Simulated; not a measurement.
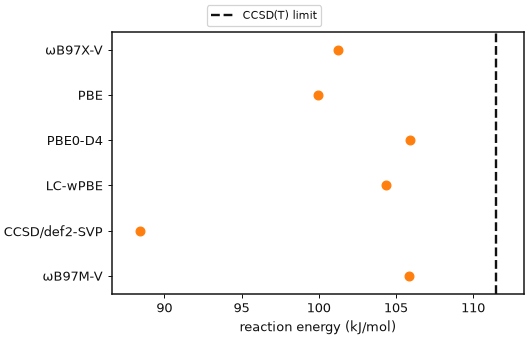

Electronic reaction energy of CH₇InSi ([SiH3][CH2][InH2]) + NH₃ (N) → CH₆InN (N[CH2][InH2]) + SiH₄ ([SiH4]) (SMILES in brackets) at several levels (functionals in def2-TZVPP unless a basis is named), isolated molecules at PBE0-D4 triple-zeta geometries, minima by their frequencies, no zero-point or thermal terms. The line is frozen-core CCSD(T) at the basis limit (MP2 extrapolated from triple and quadruple zeta, plus CCSD(T) less MP2 in a smaller set). No dispersion term is added to PBE and LC-wPBE. The distance of CCSD/def2-SVP to the limit includes basis error. Core potentials past Kr. The limit lies 4.2 kJ/mol from CCSD(T)/def2-TZVPP, so the line itself is uncertain by a part of that.

> Which level comes closest to the line (CCSD(T) limit), and which misses most?

Closest PBE0-D4 (105.9 kJ/mol) and ωB97M-V (105.9 kJ/mol), against 111.5 kJ/mol; farthest CCSD/def2-SVP (88.4 kJ/mol).

> Give the values.

```tsv
level	kJ/mol	less CCSD(T) limit
ωB97X-V	101.2	−10.2
PBE	99.9	−11.5
PBE0-D4	105.9	−5.5
LC-wPBE	104.3	−7.1
CCSD/def2-SVP	88.4	−23.0
ωB97M-V	105.9	−5.6
CCSD(T) limit	111.5	0.0
```

Known limits of this run: outer-core shells are correlated without core-valence functions, which makes the correlated values less sure; spin-orbit coupling is left out, and with In it can shift these values.
